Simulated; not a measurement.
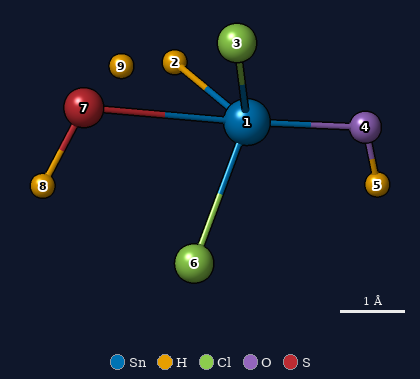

Figure 1. The input geometry (ball-and-stick view, seen at a tilt; atoms are numbered from 1 in the order of the input). Sticks mark near contacts.

# Geometry relaxation, with input and output: SnH$_{4}$SCl$_{2}$O (part 1 of 2)

System: SnH$_{4}$SCl$_{2}$O.
Method: RKS PBE/def2-SVP.

The input holds or restrains some coordinates. It belongs to a series of runs on one base structure; here: pulled along the bonds that form and break, towards end B. Figures and captions count atoms from 1; the log counts them from 0 in places.

## Input file
```yaml
crystal:
  periodic: [false, false, false]
  atoms:
    - { symbol: Sn, position_ang: [0.0, 0.0, 0.0] }
    - { symbol: H, position_ang: [0.0, 0.0, 2.09] }
    - { symbol: Cl, position_ang: [2.2726, 0.0, -0.8025] }
    - { symbol: O, position_ang: [-0.9232, 1.5994, -0.6527] }
    - { symbol: H, position_ang: [-1.881, 1.3686, -0.8751] }
    - { symbol: Cl, position_ang: [-1.1351, -1.9666, -0.8025] }
    - { symbol: S, position_ang: [1.4301, -2.1716, 0.864] }
    - { symbol: H, position_ang: [0.645, -3.3249, 0.7468] }
    - { symbol: H, position_ang: [0.5672, -0.8614, 2.1012] }
basis:
  gaussian: { orbitals: def2-SVP }
hamiltonian:
  xc: pbe
relax:
  f_tol: 0.15
  max_steps: 25
  restrain:
    - { distance: [0, 6], at: 2.44, k: 30.0 }
    - { distance: [8, 1], at: 0.66, k: 30.0 }
    - { distance: [0, 1], at: 2.94, k: 30.0 }
    - { distance: [8, 6], at: 2.6, k: 30.0 }
output:
  orbitals: {}
```

Machine: 2 threads of Intel Xeon (Granite Rapids), 32 GiB of memory available, shared host.

Run as:
```bash
dft run input.yaml --threads 2 --pin off --max-ram 3072MiB --backend cpu --events-out ev --progress --plain --runs-dir out
```

## Output
```
The last accepted step is kept in [file] (removed where the run ends without a failure and the disk answers)
Engine: dft, x86_64-unknown-linux-gnu
Functional definition: PBE
  parameter kappa = 0.804
  parameter beta = 0.06672455060314922
  exchange = pbe_x(kappa = kappa, mu = beta*pi^2/3)
  correlation = pbe_c(beta = beta)
1261 factors; their error is unknown
mean field evaluation 1: about -43786.2357 eV, gradient 6.0e1 eV
mean field evaluation 2: about -43690.4638 eV, gradient 1.8e2 eV
mean field evaluation 4: about -43789.6723 eV, gradient 3.3e1 eV
mean field evaluation 8: about -43793.7909 eV, gradient 9.5e-1 eV
mean field evaluation 16: about -43793.7470 eV, gradient 2.0e-3 eV
mean field evaluation 32: about -43788.7515 eV, gradient 3.5e1 eV
mean field -43793.74695517 eV, -1609.3905161346 hartree, gradient 4.0e-5 eV, S^2 0.000000; 2 other end points of the search recorded, 0 dependent functions left out
the calculation of the forces begins
reference -43793.74699360 eV, -1609.3905175468 hartree; 42, 42 occupied and 72, 72 virtual orbitals, 1261 factors
relax step   1: F+E_penalty+E_count = -43793.74695517 eV  Δ(F+E_penalty+E_count) = +0.000e0 eV  max|allowed force component| = 2.075e0 eV/Å  E_restraint = 19.69340575 eV  max|allowed force component, restraints' pulls added| = 2.540e1 eV/Å  Δτ_max = 0.0000 Å  (70 SCF iters, accepted)
  distance Sn 0 - S 6 = 2.7400 Å
  distance H 8 - H 1 = 1.0314 Å
  distance Sn 0 - H 1 = 2.0900 Å
  distance H 8 - S 6 = 1.9980 Å
these checks for a lower state are left out or cut short: starts, cluster_reference, orbital_swaps, neighbouring_geometries, increment
1261 factors; their error is unknown
mean field -43794.00699918 eV, -1609.4000725756 hartree, gradient 2.6e-5 eV, S^2 0.000000; 0 other end points of the search recorded, 0 dependent functions left out
[... from here on the field's lines of each further geometry are left out, up to the last ...]
relax step   2: F+E_penalty+E_count = -43794.00699918 eV  Δ(F+E_penalty+E_count) = -2.600e-1 eV  max|allowed force component| = 1.630e0 eV/Å  E_restraint = 7.28670698 eV  max|allowed force component, restraints' pulls added| = 1.494e1 eV/Å  Δτ_max = 0.1949 Å  (44 SCF iters, accepted)
relax step   3: F+E_penalty+E_count = -43794.33640930 eV  Δ(F+E_penalty+E_count) = -3.294e-1 eV  max|allowed force component| = 2.672e0 eV/Å  E_restraint = 0.99766151 eV  max|allowed force component, restraints' pulls added| = 6.413e0 eV/Å  Δτ_max = 0.1944 Å  (43 SCF iters, accepted)
relax step   4: F+E_penalty+E_count = -43795.19697029 eV  Δ(F+E_penalty+E_count) = -8.606e-1 eV  max|allowed force component| = 2.594e0 eV/Å  E_restraint = 0.05759313 eV  max|allowed force component, restraints' pulls added| = 1.729e0 eV/Å  Δτ_max = 0.1948 Å  (36 SCF iters, accepted)
relax step   5: F+E_penalty+E_count = -43795.81052650 eV  Δ(F+E_penalty+E_count) = -6.136e-1 eV  max|allowed force component| = 2.100e0 eV/Å  E_restraint = 0.04905655 eV  max|allowed force component, restraints' pulls added| = 8.117e-1 eV/Å  Δτ_max = 0.1948 Å  (34 SCF iters, accepted)
relax step   6: F+E_penalty+E_count = -43796.12923326 eV  Δ(F+E_penalty+E_count) = -3.187e-1 eV  max|allowed force component| = 1.233e0 eV/Å  E_restraint = 0.09431050 eV  max|allowed force component, restraints' pulls added| = 7.689e-1 eV/Å  Δτ_max = 0.1949 Å  (34 SCF iters, accepted)
relax step   7: F+E_penalty+E_count = -43796.28485084 eV  Δ(F+E_penalty+E_count) = -1.556e-1 eV  max|allowed force component| = 1.398e0 eV/Å  E_restraint = 0.08147830 eV  max|allowed force component, restraints' pulls added| = 4.973e-1 eV/Å  Δτ_max = 0.1950 Å  (31 SCF iters, accepted)
relax step   8: F+E_penalty+E_count = -43796.42048137 eV  Δ(F+E_penalty+E_count) = -1.356e-1 eV  max|allowed force component| = 1.535e0 eV/Å  E_restraint = 0.06650099 eV  max|allowed force component, restraints' pulls added| = 3.519e-1 eV/Å  Δτ_max = 0.1967 Å  (30 SCF iters, accepted)
relax step   9: F+E_penalty+E_count = -43796.50600375 eV  Δ(F+E_penalty+E_count) = -8.552e-2 eV  max|allowed force component| = 1.553e0 eV/Å  E_restraint = 0.06417940 eV  max|allowed force component, restraints' pulls added| = 2.149e-1 eV/Å  Δτ_max = 0.1997 Å  (29 SCF iters, accepted)
relax step  10: F+E_penalty+E_count = -43796.54756201 eV  Δ(F+E_penalty+E_count) = -4.156e-2 eV  max|allowed force component| = 1.451e0 eV/Å  E_restraint = 0.06522736 eV  max|allowed force component, restraints' pulls added| = 1.522e-1 eV/Å  Δτ_max = 0.1999 Å  (29 SCF iters, accepted)
relax step  11: F+E_penalty+E_count = -43796.55754562 eV  Δ(F+E_penalty+E_count) = -9.984e-3 eV  max|allowed force component| = 1.404e0 eV/Å  E_restraint = 0.07260109 eV  max|allowed force component, restraints' pulls added| = 3.716e-1 eV/Å  Δτ_max = 0.1062 Å  (30 SCF iters, accepted)
relax step  12: F+E_penalty+E_count = -43796.55832624 eV  Δ(F+E_penalty+E_count) = -7.806e-4 eV  max|allowed force component| = 1.480e0 eV/Å  E_restraint = 0.06653985 eV  max|allowed force component, restraints' pulls added| = 1.580e-1 eV/Å  Δτ_max = 0.0609 Å  (26 SCF iters, accepted)
relax step  13: F+E_penalty+E_count = -43796.56395588 eV  Δ(F+E_penalty+E_count) = -5.630e-3 eV  max|allowed force component| = 1.464e0 eV/Å  E_restraint = 0.06638051 eV  max|allowed force component, restraints' pulls added| = 1.874e-1 eV/Å  Δτ_max = 0.0758 Å  (28 SCF iters, accepted)
relax step  14: F+E_penalty+E_count = -43796.56433053 eV  Δ(F+E_penalty+E_count) = -3.746e-4 eV  max|allowed force component| = 1.281e0 eV/Å  E_restraint = 0.09037637 eV  max|allowed force component, restraints' pulls added| = 1.083e0 eV/Å  Δτ_max = 0.1942 Å  (33 SCF iters, rejected (line search))
the calculation of the forces begins
reference -43796.57214254 eV, -1609.4943398556 hartree; 42, 42 occupied and 72, 72 virtual orbitals, 1261 factors
relax step  15: F+E_penalty+E_count = -43796.57210494 eV  Δ(F+E_penalty+E_count) = -8.149e-3 eV  max|allowed force component| = 1.516e0 eV/Å  E_restraint = 0.06467866 eV  max|allowed force component, restraints' pulls added| = 1.499e-1 eV/Å  Δτ_max = 0.0971 Å  (28 SCF iters, accepted)
```

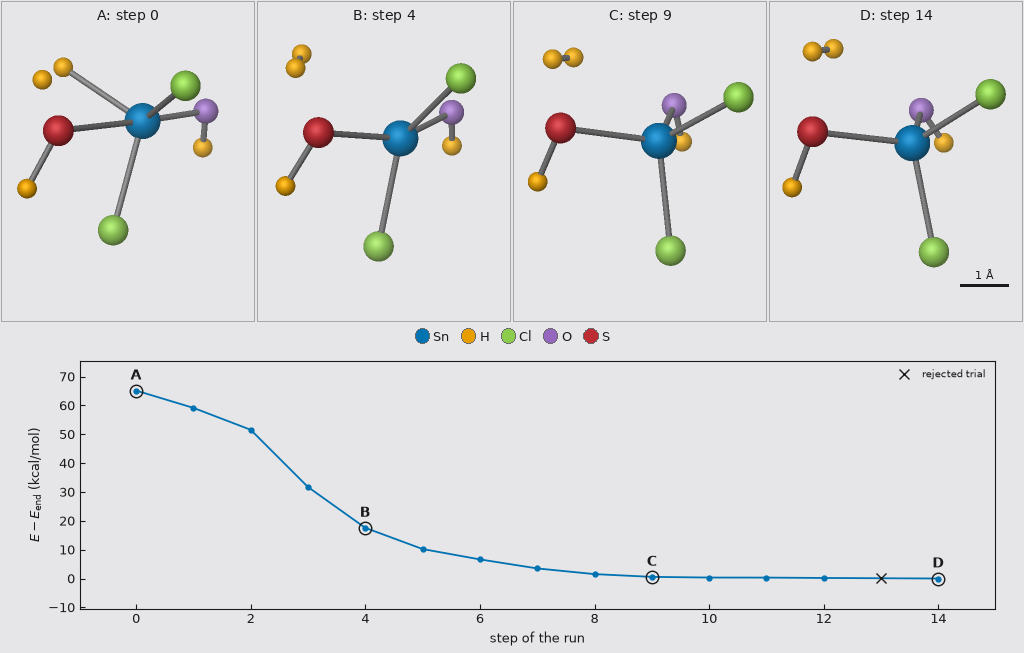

Figure 2. Frames of the restrained relaxation (ball-and-stick view, seen at a tilt) above the curves, on which the letters mark them (the first geometry is step 0 here and step 1 in the log).

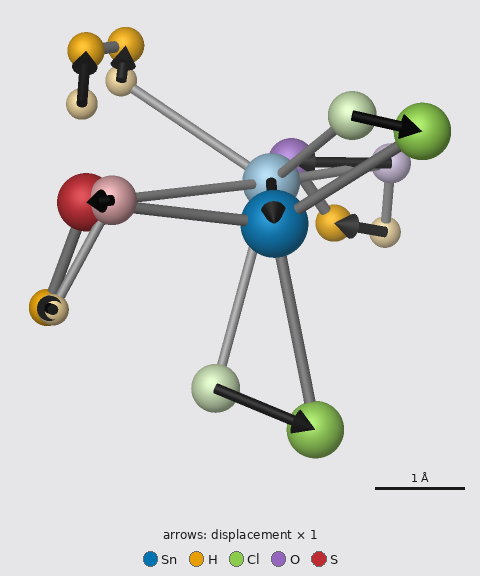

Figure 3. Start (faint) and end (solid) with the displacements as black arrows, at true length (ball-and-stick view, seen at a tilt). The two geometries are laid on each other by the best rigid fit. Cl6 moves most after the best rigid fit: 1.25 Å. Largest moves by element: Cl 1.25 Å, O 1.14 Å, Sn 0.85 Å, H 0.79 Å, S 0.34 Å. Among the contacts that change: Sn1–H2 2.090 → 2.947 Å, H2–H9 1.031 → 0.724 Å, Sn1–S7 2.740 → 2.435 Å, Sn1–Cl3 2.410 → 2.360 Å. New bonds form: H2–H9 (1.03 → 0.72 Å). Among the angles that change: O4–Sn1–S7 176.6° → 120.0°, Cl3–Sn1–S7 67.2° → 107.4°, Cl6–Sn1–S7 72.8° → 108.4°. The energy falls by 65.1 kcal/mol in 14 geometry steps. Largest force component: 2.1 eV/Å at the start, 1.5 eV/Å at the end. The line search rejected the trial step at point 13 (counted from 0) and went back. (Atoms are counted from 1 in the order of the input.)

```
  distance Sn 0 - S 6 = 2.4347 Å
  distance H 8 - H 1 = 0.7239 Å
  distance Sn 0 - H 1 = 2.9471 Å
  distance H 8 - S 6 = 2.6123 Å
1261 factors; their error is unknown
mean field -43796.57210494 eV, -1609.4943384736 hartree, gradient 1.4e-5 eV, S^2 0.000000; 1 other end points of the search recorded, 0 dependent functions left out
the calculation of the forces begins
reference -43796.57214254 eV, -1609.4943398556 hartree; 42, 42 occupied and 72, 72 virtual orbitals, 1261 factors
Total energy: -43796.57214254 eV, -1609.4943398556 hartree
Atom 0 at     0.333919    -0.611362    -0.450872 Å, force     0.086483    -0.151735    -0.103317 eV/Å
Atom 1 at     0.087920     0.346418     2.325334 Å, force    -1.021999     1.515954    -0.250785 eV/Å
Atom 2 at     2.134872     0.442065    -1.554019 Å, force    -0.025109    -0.005426     0.026185 eV/Å
Atom 3 at    -0.858011     0.832339     0.252608 Å, force    -0.149863    -0.014522    -0.097304 eV/Å
Atom 4 at    -1.612669     0.905478    -0.374978 Å, force     0.143726    -0.006259     0.099427 eV/Å
Atom 5 at    -1.050471    -1.737450    -2.014600 Å, force     0.009343    -0.005968    -0.005449 eV/Å
Atom 6 at     1.275082    -2.263309     1.069998 Å, force    -0.030079    -0.138923    -0.250358 eV/Å
Atom 7 at     0.167031    -3.047916     0.911672 Å, force     0.033419     0.011432    -0.005206 eV/Å
Atom 8 at     0.497927    -0.222762     2.504057 Å, force     0.954078    -1.204551     0.586807 eV/Å
Dipole moment:    -0.291874    -0.190052     0.128663 e Å
```

## Trajectory as extended XYZ (Å, eV, eV/Å), 15 frames, from step=1 to step=15
```
9
Properties=species:S:1:pos:R:3:forces:R:3 step=1 energy=-43793.74696
Sn    0.0000    0.0000    0.0000    1.2195  -2.0749   0.2324
H     0.0000    0.0000    2.0900    0.5905  -0.6680  -0.2200
Cl    2.2726    0.0000   -0.8025   -0.0056   1.3512  -0.5459
O    -0.9232    1.5994   -0.6527   -1.6135   0.5636  -0.5524
H    -1.8810    1.3686   -0.8751    1.1633   0.2556   0.2801
Cl   -1.1351   -1.9666   -0.8025   -1.0872   0.4466  -0.6009
S     1.4301   -2.1716    0.8640   -0.0883  -0.6040   1.4635
H     0.6450   -3.3249    0.7468    0.1324   0.7175   0.3826
H     0.5672   -0.8614    2.1012   -0.3111   0.0125  -0.4394
9
Properties=species:S:1:pos:R:3:forces:R:3 step=2 energy=-43794.00700
Sn    0.0515   -0.0801   -0.1504    0.5366  -1.1338   0.5134
H     0.0325   -0.0465    2.2765    0.1866  -0.1556   0.1624
Cl    2.2812    0.0162   -0.8140    0.9955   1.6076  -1.0782
O    -0.9285    1.5975   -0.6557   -0.5070  -0.1706  -0.0377
H    -1.8751    1.3699   -0.8735    0.6656   0.0580   0.2261
Cl   -1.1519   -1.9682   -0.8142   -1.6300  -0.3177  -1.0796
S     1.4415   -2.1872    0.7731    0.0407  -0.8693   0.9340
H     0.6430   -3.3216    0.7501    0.0282   0.5327   0.1813
H     0.4813   -0.7366    2.1774   -0.3163   0.4486   0.1782
9
Properties=species:S:1:pos:R:3:forces:R:3 step=3 energy=-43794.33641
Sn    0.1187   -0.1955   -0.2876   -0.2640  -0.1562   0.5132
H     0.0324   -0.0460    2.4542   -1.7333   2.6715   0.8858
Cl    2.3309    0.0719   -0.8596    1.3256   1.6619  -1.1383
O    -0.9163    1.5661   -0.6426    0.4359  -0.9451   0.2539
H    -1.8609    1.3662   -0.8646    0.4244  -0.1720   0.1915
Cl   -1.2137   -1.9934   -0.8592   -1.9429  -0.5308  -1.2154
S     1.4336   -2.1925    0.6624    0.4185  -0.6396   0.8227
H     0.6382   -3.3131    0.7491   -0.2049   0.4108   0.1156
H     0.4127   -0.6202    2.3171    1.5408  -2.3005  -0.4290
```

Timing: the PBE/def2-SVP relaxation behind this (9 atoms in its input) took 34 s on 2 threads of Intel Xeon 6975P-C (Granite Rapids). The machine was shared, and the program was a development build.
